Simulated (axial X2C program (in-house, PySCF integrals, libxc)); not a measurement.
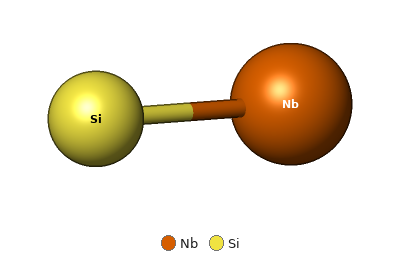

The molecule at the reference distance of 2.471 Å.

**Relativistic diatomic calculation for NbSi⁺**

- system: NbSi⁺, single determinant with Ω = 3.
- method: HF, two-component X2C with atomic mean-field Coulomb and Gaunt terms, Nb dyall-cv3z, Si dyall-v3z (cores contracted) (axial X2C program (in-house, PySCF integrals, libxc))

Input:
```
{"zs": [41, 14], "q": 1, "bas": ["dyall-cv3z", "dyall-v3z"], "levels": ["PBE0", "HF", "PBE"], "cc": true, "r0": 2.63, "thr": -1.0, "nmax": 90, "npts": 10, "nst": 2, "ntry": 6}
```

The line is the task of a batch: nuclear charges, charge, bases, the levels to run, a first guess of the distance and further settings. This report covers HF with spin-orbit coupling. The log is that of the reference distance 2.471 Å.

Hardware: 1 thread of Arm Neoverse V1, 24 GiB of memory available, shared host.

Launched within a batch (the task file carries these settings):
```bash
python <driver script> task.json out
```

Output:
```
two-component X2C + atomic mean field  HF
basis functions 200  fitting functions 1001  grid points 5083
iter        total energy     max residual
   1      -4105.008744519     3.61e-01
   2      -4105.033965597     1.14e-02
   3      -4105.036727855     4.25e-02
   4      -4105.037738812     1.15e-02
   5      -4105.038032579     4.32e-03
   6      -4105.038118820     4.30e-03
   7      -4105.038165174     1.50e-03
   8      -4105.038173442     2.30e-04
   9      -4105.038176771     5.25e-04
  10      -4105.038179125     4.14e-04
  11      -4105.038181031     1.32e-04
  12      -4105.038182242     1.50e-04
  13      -4105.038183212     2.13e-04
  14      -4105.038184235     1.57e-04
  15      -4105.038185202     8.27e-05
  16      -4105.038185708     5.22e-05
  17      -4105.038185829     3.70e-05
  18      -4105.038185846     9.92e-06
  19      -4105.038185850     7.04e-06
  20      -4105.038185852     7.42e-06
  21      -4105.038185853     4.77e-06
  22      -4105.038185854     4.56e-06
  23      -4105.038185855     4.58e-06
  24      -4105.038185856     5.40e-06
  25      -4105.038185856     2.76e-06
converged
one-electron -5900.29388731  Coulomb 1812.14093158  exact exchange -138.02980150  xc functional 0.00000000  nuclear repulsion 122.92501783  atomic mean-field constant -1.78044647
correlated 8  virtual 266  natural virtual 90  E(MP2) -0.129017620  MP2 remainder -0.002171260
iter   CCSD correlation   residual
   1     -0.141805354   1.22e-01
   2     -0.148596546   5.62e-02
   3     -0.150180366   2.75e-02
   4     -0.150787773   1.39e-02
   5     -0.150943885   5.72e-03
   6     -0.150939859   2.61e-03
   7     -0.150960576   1.43e-03
   8     -0.150963762   9.03e-04
   9     -0.150959919   6.52e-04
  10     -0.150962345   3.27e-04
  11     -0.150966343   1.41e-04
  12     -0.150967060   7.13e-05
  13     -0.150967568   5.09e-05
  14     -0.150967253   3.54e-05
  15     -0.150967214   2.40e-05
  16     -0.150967283   1.55e-05
  17     -0.150967347   9.84e-06
  18     -0.150967362   6.06e-06
(T) -0.008779498343495435  T1 0.0537  D1 0.0854  max T2 0.121
```

The points of the curve:

```tsv
R (Å)	E (hartree)	dipole (D; origin at the first atom, positive when the second is positive)	highest filled (eV)	lowest empty (eV)
2.150	−4105.006984	1.23	−13.33	−4.70
2.249	−4105.024635	1.21	−13.42	−4.73
2.323	−4105.032460	1.16	−13.49	−4.74
2.397	−4105.036721	1.08	−13.55	−4.76
2.471	−4105.038186	0.99	−13.59	−4.78
2.558	−4105.037206	0.86	−13.32	−4.82
2.644	−4105.034465	1.49	−13.21	−5.08
2.755	−4105.031800	2.47	−13.25	−5.25
2.891	−4105.029082	3.09	−13.16	−5.24
3.089	−4105.025157	3.56	−13.04	−5.12
```

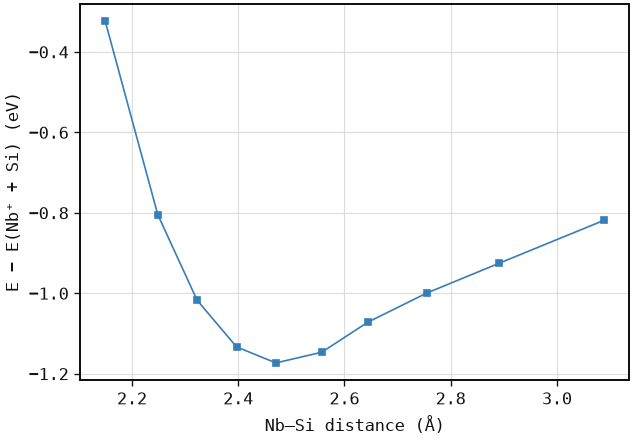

Energy at 10 bond lengths, for one set of occupations held fixed; the line joins the points. The lowest point is at 2.47 Å; the points are too few or too rough near it for spectroscopic constants. The lowest point lies 1.17 eV below Nb⁺ + Si.

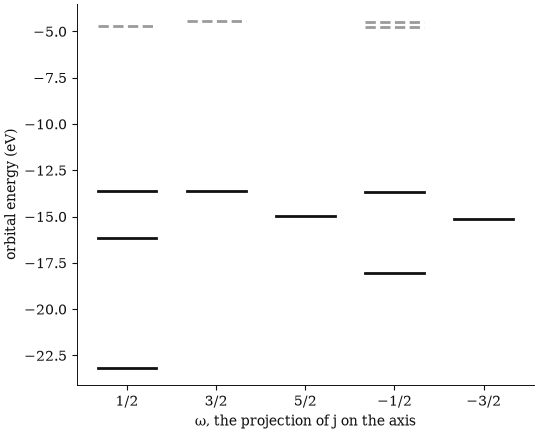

Orbital energies near the frontier at 2.47 Å, filled (solid) and empty (dashed). The highest filled spinor (1/2; 46 % Si p, 30 % Nb s) lies at −13.59 eV, the lowest empty one (−1/2; 44 % Nb s, 28 % Si p) at −4.78 eV.

Key numbers:

- outcome: converged
- wall time: 19 s
- peak memory: 0.56 GiB

Notes:

Hartree–Fock lacks correlation, so it usually binds too weakly. Caveats: curve is not smooth near the minimum.
